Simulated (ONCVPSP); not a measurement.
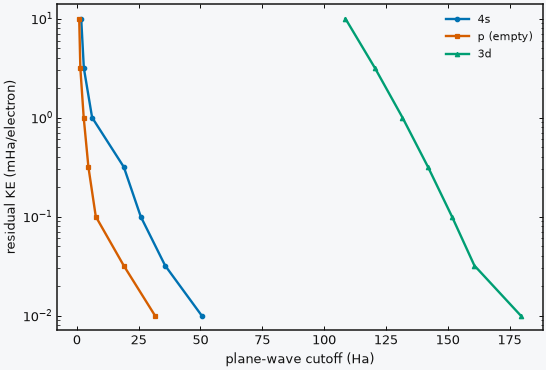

Residual kinetic energy of the pseudo-waves (the first of each channel, and further valence shells) beyond the plane-wave cutoff, as the generator prints it.

Input of ONCVPSP 4.0.1:

```
# ATOM AND REFERENCE CONFIGURATION
# atsym  z   nc   nv     iexc    psfile
  Cu 29.00    5    2  -001012      upf
#
#   n    l    f
    1    0    2.00
    2    0    2.00
    2    1    6.00
    3    0    2.00
    3    1    6.00
    3    2   10.00
    4    0    1.00
#
# PSEUDOPOTENTIAL AND OPTIMIZATION
# lmax
    2
#
#   l,   rc,      ep,       ncon, nbas, qcut
    0    2.25    0.00    3    7    2.50
    1    2.35    0.05    4    8    3.20
    2    0.85    0.00    3    7   19.20
#
# LOCAL POTENTIAL
# lloc, lpopt,  rc(5),   dvloc0
    4    2    0.75    4.00
#
# VANDERBILT-KLEINMAN-BYLANDER PROJECTORs
# l, nproj, debl
    0    2    2.50
    1    2    1.20
    2    2    3.10
#
# MODEL CORE CHARGE
# icmod, fcfact, rcfact
    3    3.25    1.65
#
# LOG DERIVATIVE ANALYSIS
# epsh1, epsh2, depsh
   -2.00    5.00    0.02
#
# OUTPUT GRID
# rlmax, drl
    6.00    0.01
#
# TEST CONFIGURATIONS
# ncnf
    4
# nvcnf
#   n    l    f
    2
    3    2   10.00
    4    0    0.00
#
    2
    3    2    9.00
    4    0    0.00
#
    2
    3    2    8.00
    4    0    0.00
#
    3
    3    2   10.00
    4    0    0.00
    4    1    1.00
#
```

Launched with:
```bash
oncvpspnr.x < Cu.dat > Cu.out
```

Functional and relativity: LDA (Perdew-Wang 92), non-relativistic.

Question: Read the cutoffs for an error of 1 mHa per electron.

Answer: 3d: 132 Ha; 4s: 6.2 Ha; p (empty): 2.8 Ha.

Question: Which wave is the hardest at 1 mHa per electron, and which settings govern it?

Answer: 3d, with rc = 0.85 bohr and qcut = 19.2 1/bohr. The optimisation minimises, but can't always remove, the kinetic energy above qcut²/2 = 184.3 Ha, and a larger rc would as a rule soften the wave at some cost in transferability.

Question: Which cutoffs does the potential need for its occupied states?

Answer: 132 Ha for 1 mHa and 152 Ha for 0.1 mHa per electron. The first is set by 3d.

The ONCVPSP run behind this needed 2.9 s of wall time on one thread (processor not recorded).
